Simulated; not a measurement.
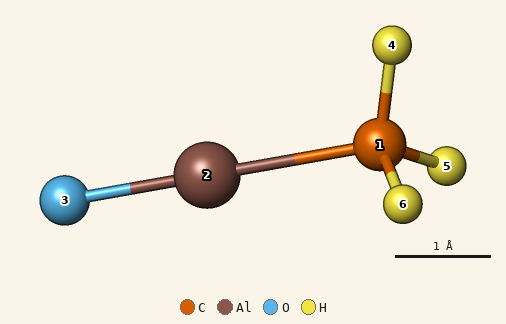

Figure 1. The starting structure (ball-and-stick view, seen at a tilt; atoms are numbered from 1 in the order of the input). Sticks mark near contacts.

Geometry relaxation of CH₃AlO (charge +1)

System: CH₃AlO, charge +1, multiplicity 2.
Method: B3LYP/def2-SVP, UKS.

The geometry comes from this level: PBE0-D4/def2-TZVP. Figures and captions count atoms from 1; the log counts them from 0 in places.

**Output**
```
The last accepted step is kept in runs//last_step.txt (removed where the run ends without a failure and the disk answers)
Functional definition: B3LYP
  name "B3LYP"
  parameter a0 = 0.2
  parameter ax = 0.72
  parameter ac = 0.81
  exchange = (1 - a0 - ax)*slater_x + ax*b88_x + a0*exact_x
  correlation = (1 - ac)*vwn_rpa_c + ac*lyp_c
635 factors; integrals over basis functions are off by at most 3.2e-4 eV
mean field evaluation 1: about -9688.3518 eV, gradient 7.5e1 eV
mean field evaluation 2: about -9486.8630 eV, gradient 1.4e2 eV
mean field evaluation 4: about -9710.8591 eV, gradient 3.2e1 eV
mean field evaluation 8: about -9716.1996 eV, gradient 1.6e-1 eV
mean field evaluation 16: about -9716.2040 eV, gradient 1.1e-4 eV
mean field evaluation 32: about -9716.2040 eV, gradient 4.6e-5 eV
mean field evaluation 64: about -9716.2037 eV, gradient 5.8e-3 eV
mean field evaluation 96: about -9716.2040 eV, gradient 6.9e-4 eV
mean field evaluation 128: about -9716.2040 eV, gradient 1.7e-9 eV
mean field -9716.20402662 eV, -357.0639120985 hartree, gradient 1.3e-10 eV, S^2 0.752483; 4 other end points of the search recorded, 0 dependent functions left out
the calculation of the forces begins
reference -9716.20423806 eV, -357.0639198688 hartree; 15, 14 occupied and 46, 47 virtual orbitals, 635 factors
relax step   1: F+E_penalty+E_count = -9716.20402662 eV  Δ(F+E_penalty+E_count) = +0.000e0 eV  max|allowed force component| = 3.757e0 eV/Å  Δτ_max = 0.0000 Å  (709 SCF iters, accepted)
these checks for a lower state are left out or cut short: starts, cluster_reference, orbital_swaps, neighbouring_geometries, increment
635 factors; integrals over basis functions are off by at most 3.3e-4 eV
mean field evaluation 160: about -9716.4297 eV, gradient 3.7e-9 eV
mean field -9716.42973455 eV, -357.0722067120 hartree, gradient 1.7e-10 eV, S^2 0.752801; 0 other end points of the search recorded, 0 dependent functions left out
the calculation of the forces begins
reference -9716.42994477 eV, -357.0722144375 hartree; 15, 14 occupied and 46, 47 virtual orbitals, 635 factors
relax step   2: F+E_penalty+E_count = -9716.42973455 eV  Δ(F+E_penalty+E_count) = -2.257e-1 eV  max|allowed force component| = 1.756e0 eV/Å  Δτ_max = 0.0289 Å  (207 SCF iters, accepted)
these checks for a lower state are left out or cut short: starts, cluster_reference, orbital_swaps, neighbouring_geometries, increment
635 factors; integrals over basis functions are off by at most 3.4e-4 eV
mean field -9716.51164642 eV, -357.0752169179 hartree, gradient 1.5e-10 eV, S^2 0.753219; 0 other end points of the search recorded, 0 dependent functions left out
the calculation of the forces begins
reference -9716.51185498 eV, -357.0752245821 hartree; 15, 14 occupied and 46, 47 virtual orbitals, 635 factors
relax step   3: F+E_penalty+E_count = -9716.51164642 eV  Δ(F+E_penalty+E_count) = -8.191e-2 eV  max|allowed force component| = 2.874e-1 eV/Å  Δτ_max = 0.0434 Å  (200 SCF iters, accepted)
these checks for a lower state are left out or cut short: starts, cluster_reference, orbital_swaps, neighbouring_geometries, increment
635 factors; integrals over basis functions are off by at most 3.4e-4 eV
mean field evaluation 192: about -9716.5144 eV, gradient 8.8e-5 eV
mean field -9716.51444751 eV, -357.0753198558 hartree, gradient 1.5e-10 eV, S^2 0.753352; 0 other end points of the search recorded, 0 dependent functions left out
the calculation of the forces begins
reference -9716.51465566 eV, -357.0753275053 hartree; 15, 14 occupied and 46, 47 virtual orbitals, 635 factors
relax step   4: F+E_penalty+E_count = -9716.51444751 eV  Δ(F+E_penalty+E_count) = -2.801e-3 eV  max|allowed force component| = 7.152e-2 eV/Å  Δτ_max = 0.0159 Å  (210 SCF iters, accepted)
these checks for a lower state are left out or cut short: starts, cluster_reference, orbital_swaps, neighbouring_geometries, increment
635 factors; integrals over basis functions are off by at most 3.4e-4 eV
mean field evaluation 224: about -9716.5146 eV, gradient 7.7e-6 eV
mean field -9716.51464661 eV, -357.0753271727 hartree, gradient 5.6e-10 eV, S^2 0.753341; 0 other end points of the search recorded, 0 dependent functions left out
the calculation of the forces begins
reference -9716.51485474 eV, -357.0753348215 hartree; 15, 14 occupied and 46, 47 virtual orbitals, 635 factors
relax step   5: F+E_penalty+E_count = -9716.51464661 eV  Δ(F+E_penalty+E_count) = -1.991e-4 eV  max|allowed force component| = 2.055e-2 eV/Å  Δτ_max = 0.0029 Å  (141 SCF iters, accepted)
these checks for a lower state are left out or cut short: starts, cluster_reference, orbital_swaps, neighbouring_geometries, increment
635 factors; integrals over basis functions are off by at most 3.4e-4 eV
mean field -9716.51466363 eV, -357.0753277981 hartree, gradient 1.7e-11 eV, S^2 0.753341; 0 other end points of the search recorded, 0 dependent functions left out
the calculation of the forces begins
reference -9716.51487175 eV, -357.0753354465 hartree; 15, 14 occupied and 46, 47 virtual orbitals, 635 factors
relax step   6: F+E_penalty+E_count = -9716.51466363 eV  Δ(F+E_penalty+E_count) = -1.702e-5 eV  max|allowed force component| = 1.600e-3 eV/Å  Δτ_max = 0.0009 Å  (177 SCF iters, accepted)
635 factors; integrals over basis functions are off by at most 3.4e-4 eV
mean field evaluation 256: about -9709.7595 eV, gradient 3.6e1 eV
mean field evaluation 288: about -9716.5146 eV, gradient 6.2e-4 eV
```

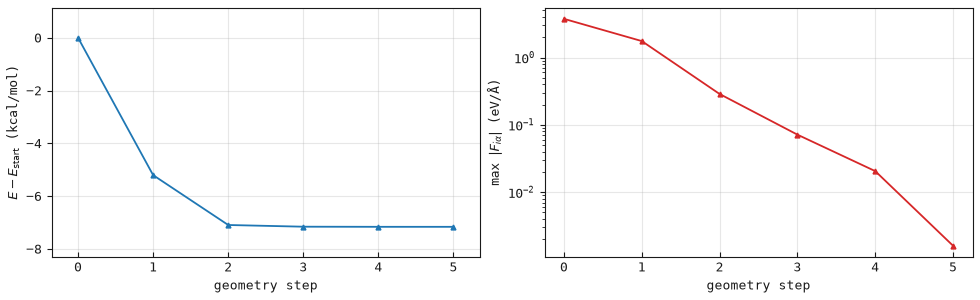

Figure 2. Progress of the relaxation, step by step (the first geometry is step 0 here and step 1 in the log).

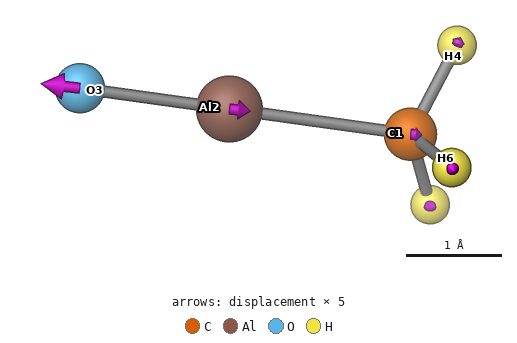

Figure 3. The starting structure with the displacements as pink arrows, magnified 5 times (ball-and-stick view, seen at a tilt). The two geometries are laid on each other by the best rigid fit. The largest move after the best rigid fit is that of O3, 0.085 Å. Largest moves by element: O 0.085 Å, Al 0.046 Å, C 0.025 Å, H 0.020 Å. Distances before and after: Al2–O3 1.596 → 1.727 Å, C1–Al2 1.935 → 1.914 Å, C1–H4 1.092 → 1.103 Å. After 5 geometry steps the energy has fallen by 7.16 kcal/mol. Largest force component: 3.8 eV/Å at the start, 0.0016 eV/Å at the end. (Atoms are counted from 1 in the order of the input.)

```
mean field -9716.51466363 eV, -357.0753277981 hartree, gradient 2.4e-11 eV, S^2 0.753341; 5 other end points of the search recorded, 0 dependent functions left out
the calculation of the forces begins
reference -9716.51487175 eV, -357.0753354465 hartree; 15, 14 occupied and 46, 47 virtual orbitals, 635 factors
Total energy: -9716.51487175 eV, -357.0753354465 hartree
Atom 0 at    -0.425794     0.516559    -0.327045 Å, force     0.001397    -0.001600     0.001108 eV/Å
Atom 1 at     0.671606    -0.808337     0.511641 Å, force    -0.001476     0.001326    -0.000806 eV/Å
Atom 2 at     1.658847    -2.006053     1.269869 Å, force     0.001472    -0.001562     0.000975 eV/Å
Atom 3 at     0.074617     1.496764    -0.261433 Å, force    -0.000232     0.000937    -0.000316 eV/Å
Atom 4 at    -1.398853     0.558837     0.190830 Å, force    -0.000625     0.000480    -0.000250 eV/Å
Atom 5 at    -0.580323     0.242129    -1.383864 Å, force    -0.000537     0.000420    -0.000710 eV/Å
Dipole moment:    -0.299152     0.363797    -0.230365 e Å
```

**Trajectory as extended XYZ (Å, eV, eV/Å), 6 frames, from step=1 to step=6**
```
6
Properties=species:S:1:pos:R:3:forces:R:3 step=1 energy=-9716.20403
C    -0.4125    0.4982   -0.3154    0.2552  -0.2597   0.1618
Al    0.6967   -0.8414    0.5325   -3.1104   3.7572  -2.3788
O     1.6117   -1.9463    1.2321    2.8757  -3.4744   2.1999
H     0.0652    1.4791   -0.2639    0.2701   0.2722   0.0977
H    -1.3836    0.5609    0.1808   -0.3010  -0.0830   0.2578
H    -0.5774    0.2494   -1.3661    0.0104  -0.2123  -0.3383
6
Properties=species:S:1:pos:R:3:forces:R:3 step=2 energy=-9716.42973
C    -0.4195    0.5080   -0.3217    0.0860  -0.0862   0.0537
Al    0.6805   -0.8211    0.5197   -1.4510   1.7557  -1.1116
O     1.6277   -1.9664    1.2448    1.3899  -1.6820   1.0651
H     0.0781    1.4873   -0.2580    0.0442   0.0568   0.0150
H    -1.3918    0.5542    0.1923   -0.0642  -0.0098   0.0452
H    -0.5749    0.2379   -1.3771   -0.0049  -0.0344  -0.0674
6
Properties=species:S:1:pos:R:3:forces:R:3 step=3 energy=-9716.51165
C    -0.4241    0.5147   -0.3260   -0.0091   0.0046  -0.0025
Al    0.6722   -0.8097    0.5124   -0.2270   0.2769  -0.1753
O     1.6517   -1.9969    1.2642    0.2366  -0.2874   0.1819
H     0.0766    1.4950   -0.2599   -0.0071  -0.0050  -0.0041
H    -1.3974    0.5569    0.1921    0.0067   0.0037  -0.0068
H    -0.5789    0.2399   -1.3829   -0.0001   0.0073   0.0068
6
Properties=species:S:1:pos:R:3:forces:R:3 step=4 energy=-9716.51445
C    -0.4280    0.5182   -0.3281    0.0715  -0.0501   0.0304
Al    0.6732   -0.8099    0.5127   -0.0363   0.0404  -0.0257
O     1.6605   -2.0081    1.2712   -0.0062   0.0086  -0.0054
H     0.0744    1.4974   -0.2621   -0.0037   0.0013   0.0019
H    -1.3997    0.5595    0.1910   -0.0175   0.0020   0.0037
H    -0.5803    0.2429   -1.3847   -0.0078  -0.0022  -0.0050
6
Properties=species:S:1:pos:R:3:forces:R:3 step=5 energy=-9716.51465
C    -0.4264    0.5171   -0.3274    0.0205  -0.0157   0.0098
Al    0.6718   -0.8085    0.5117   -0.0125   0.0136  -0.0086
O     1.6589   -2.0061    1.2699    0.0046  -0.0051   0.0032
H     0.0749    1.4968   -0.2614   -0.0037   0.0019  -0.0012
H    -1.3990    0.5587    0.1912   -0.0049   0.0029  -0.0016
H    -0.5801    0.2419   -1.3841   -0.0041   0.0024  -0.0015
6
Properties=species:S:1:pos:R:3:forces:R:3 step=6 energy=-9716.51466
C    -0.4258    0.5166   -0.3270    0.0014  -0.0016   0.0011
Al    0.6716   -0.8083    0.5116   -0.0015   0.0013  -0.0008
O     1.6588   -2.0061    1.2699    0.0015  -0.0016   0.0010
H     0.0746    1.4968   -0.2614   -0.0002   0.0009  -0.0003
H    -1.3989    0.5588    0.1908   -0.0006   0.0005  -0.0003
H    -0.5803    0.2421   -1.3839   -0.0005   0.0004  -0.0007
```

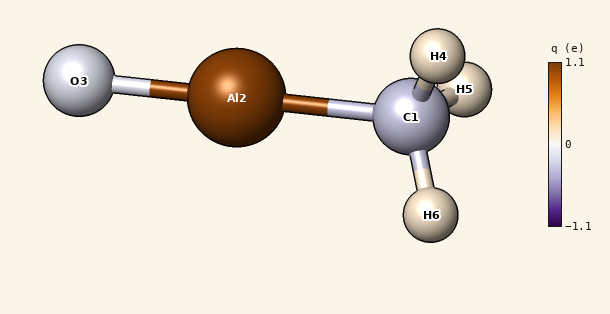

Figure 4. Mulliken charges, as the colour of each atom (ball-and-stick view, seen at a tilt; atoms are numbered from 1 in the order of the input). By element: C −0.32, Al +1.05, O −0.16 and H +0.14 e.

This output came from the following input.

**Input**
```yaml
crystal:
  periodic: [false, false, false]
  atoms:
    - {symbol: C, position_ang: [-0.412500, 0.498200, -0.315400]}
    - {symbol: Al, position_ang: [0.696700, -0.841400, 0.532500]}
    - {symbol: O, position_ang: [1.611700, -1.946300, 1.232100]}
    - {symbol: H, position_ang: [0.065200, 1.479100, -0.263900]}
    - {symbol: H, position_ang: [-1.383600, 0.560900, 0.180800]}
    - {symbol: H, position_ang: [-0.577400, 0.249400, -1.366100]}
basis:
  gaussian:
    orbitals: def2-SVP
total_charge: 1
magnetization:
  spin_polarized: true
  initial_magnetization: 1
hamiltonian:
  xc: {name: B3LYP}
relax: {}
```

Launched with:
```bash
dft run in.yaml --threads 1 --pin off --max-ram 3480MiB --events-out events.jsonl --progress --plain --runs-dir runs
```

**Results in brief**

- outcome: converged
- total energy: −357.075335 hartree
- basis functions: 61
- largest force: 0.002 eV/Å
- ⟨S²⟩: 0.753
- SCF solution under orbital rotations: stable
- hardware: 1 thread of Arm Neoverse V1, 112 GiB of memory available, shared host
- wall time: 3.3 min
- peak memory: 0.17 GiB
